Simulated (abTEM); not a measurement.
# Atom columns of V₃Au along [001]: a STEM simulation

V₃Au, cubic, space group Pm3̄m (No. 221); a = 3.883 Å. Multislice simulation (abTEM) with 300 keV electrons focused to a probe of 18 mrad half-angle, through 31 Å of crystal along [001], averaged over 2 snapshots of vibrating atoms. The potential is that of free atoms plus the change by bonding from a PBE density from GPAW (a 450 eV cutoff and 6 × 6 × 6 k-points). Symbols in the lower left quarter mark the atom columns.

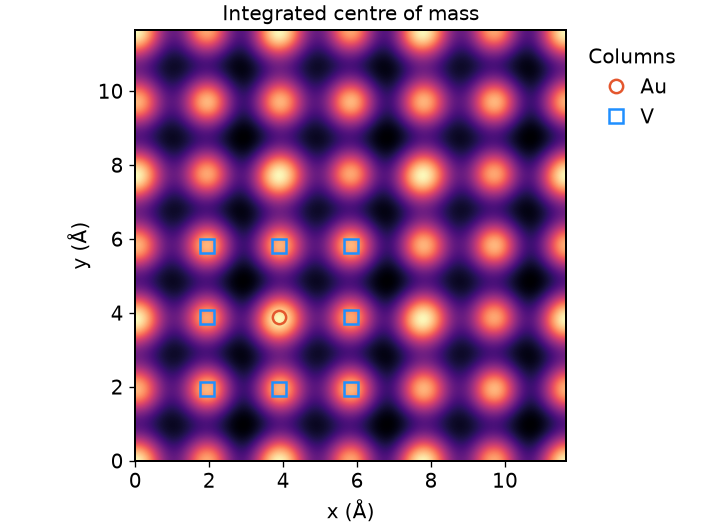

The integrated centre-of-mass signal is built from the deflection of the beam and is bright on the atoms; here the Au column is the brightest and V the faintest of the columns.

The run says nothing on whether this crystal structure is the stable one.

The run (abTEM, STEM image, V3Au) took 39 s on 1 thread of Arm Neoverse N1, shared host.
